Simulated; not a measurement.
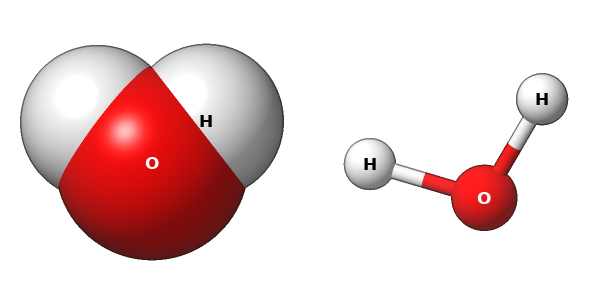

Two views of one molecule.

Describe the molecule.

Formula H₂O. This geometry has C2v symmetry. Coordination: 1 O bent.

More results for the same structure follow; atom numbers are the same in all pictures, views and colours differ. Computed geometry: PBE0-D4/def2-TZVP optimisation.

Shape

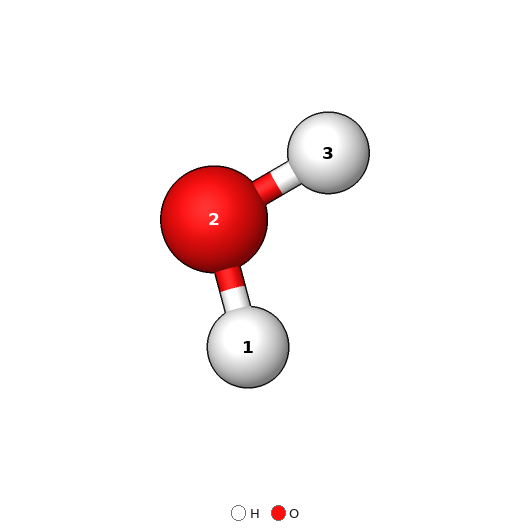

Give the bond lengths.

```json
{"bond": "H1–O2", "length (Å)": "0.960"}
{"bond": "O2–H3", "length (Å)": "0.960"}
```

Charges

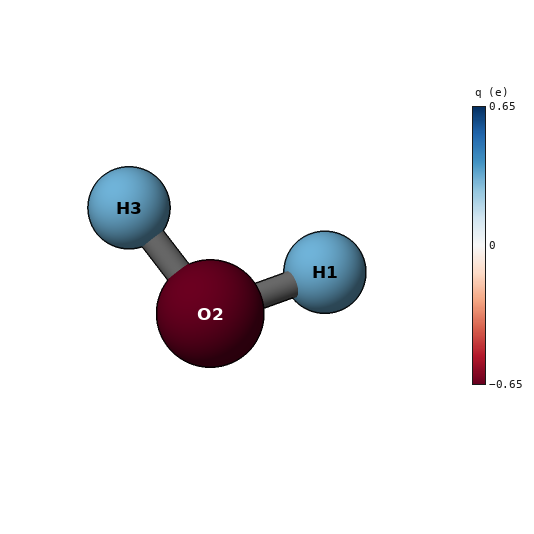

Atoms are coloured by their Mulliken charges. Properties computed with RKS PBE0-D4/def2-TZVP.

List the Mulliken charges.

```tsv
atom	value (e)
H1	0.32
O2	−0.65
H3	0.32
```

Electronic properties

Properties computed with RKS PBE0-D4/def2-TZVPP.

Predict the main results.

- HOMO energy (Kohn–Sham orbital): −8.90 eV
- LUMO energy (Kohn–Sham orbital): 0.85 eV
- HOMO–LUMO gap: 9.75 eV

Vibrations

Harmonic vibrations computed with RKS PBE0-D4/def2-TZVP at a stationary point of the same level.

**List the wavenumbers.**

3 modes: 1623, 3852, 3959 cm⁻¹.

Dipole moment

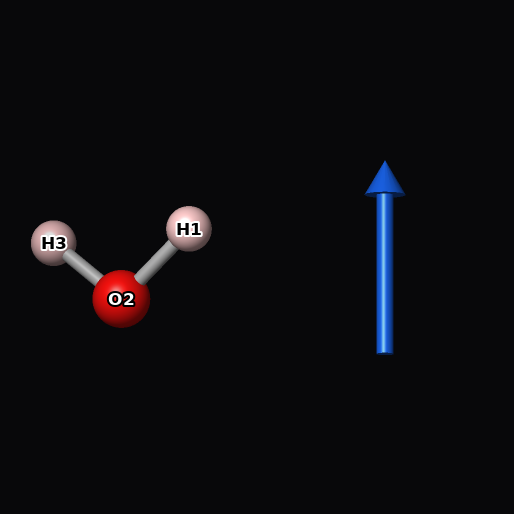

The arrow beside the molecule shows the direction of the dipole moment, from the negative to the positive end (its length means nothing). Properties computed with RKS PBE0-D4/def2-TZVP.

**Estimate the dipole moment.**

2.07 D; it points from the side of O2 to the side of H1, H3 (the outermost atoms at the two ends).

Mulliken values depend strongly on the basis set and can even reverse the polarity of a bond.

Wall time of the runs with 3 atoms in the input: PBE0-D4/def2-TZVPP, 0.26 s; PBE0-D4/def2-TZVP vibrational analysis, 0.71 s; PBE0-D4/def2-TZVP relaxation, 0.9 s. They ran on 4 threads (processor not recorded). This isn't a like-for-like benchmark. The program was a development build.
